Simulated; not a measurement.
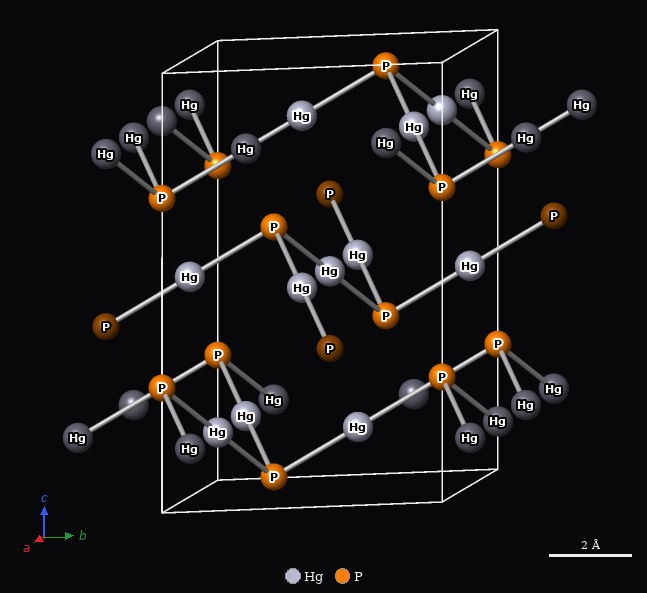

An orthographic ball-and-stick view of the structure, slightly off an axis. The wireframe shows the conventional unit cell. Atoms outside the box are added where they are bonded to one inside, in fainter colours.

Hg₃P₂, space group R-3m (No. 166), a = 7.237 Å, b = 7.237 Å, c = 10.798 Å, α = 90.00°, β = 90.00°, γ = 120.00°. The initial geometry was a structure type filled with these elements by a generator (whether the compound takes this form wasn't checked). Earlier steps of the study may have refined or changed the cell and positions. A calculation with the program used it as input.

This one geometry was computed with an electronic-structure code (DFT, plane waves, PAW) at three levels of theory: PBE with spin-orbit coupling, PBE and LDA.

Question: Which level gives the highest pressure at this volume, and what does that say about its equilibrium volume?

Answer: Highest: PBE (0.0 GPa), which points to the largest equilibrium volume. Lowest, with the smallest volume: LDA (-3.5 GPa). Levels within 0.5 GPa of each other can't be told apart.

Question: How does the band gap change with the level of theory?

Answer: LDA: a gap of 1.62 eV, indirect; PBE with spin-orbit coupling: a gap of 1.66 eV, indirect; PBE: a gap of 1.80 eV, indirect.

Question: Collect the results in a table.

Answer:
| level | cutoff (eV) | k-mesh of the run's cell | gap (eV) | pressure (GPa) |
| --- | --- | --- | --- | --- |
| PBE with spin-orbit coupling | 420 | 6×6×6 | 1.66 | -0.5 |
| PBE | 420 | 6×6×6 | 1.80 | 0.0 |
| LDA | 420 | 6×6×6 | 1.62 | -3.5 |

Gaps are taken on the k-mesh, the band path or extra points of each run.

Wall times with 5 atoms in the input: LDA single point, 98 s; PBE single point, 1.7 min; PBE single point with spin-orbit coupling, 4.8 min. They ran on one thread of Arm Neoverse V1. Launch command: `dft run input.yaml --threads 1 --pin off --max-ram 2560MiB --backend cpu --events-out ev --progress --plain --runs-dir out`. The times give a sense of scale, and aren't a controlled comparison. The hosts were shared, and the program was a development build.
